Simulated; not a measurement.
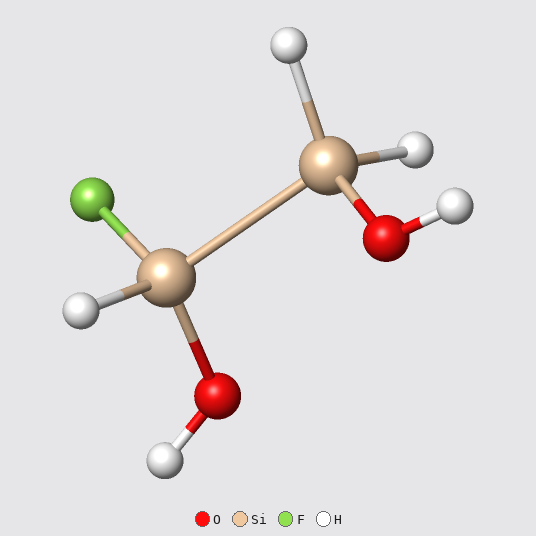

The picture comes from a calculation with the program.

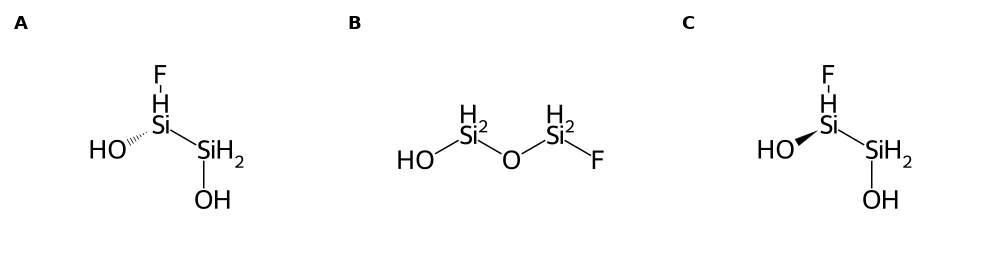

Which structural formula matches the 3D model?

A, `O[SiH2][Si@H](O)F`.

Cost: 3 timed runs behind this (inputs of 10 atoms) took 39 to 57 s of wall time each, on one NVIDIA H100 GPU, with 2 threads of AMD EPYC 7R13. The hosts and some GPUs were shared with other jobs. The program was a development build.
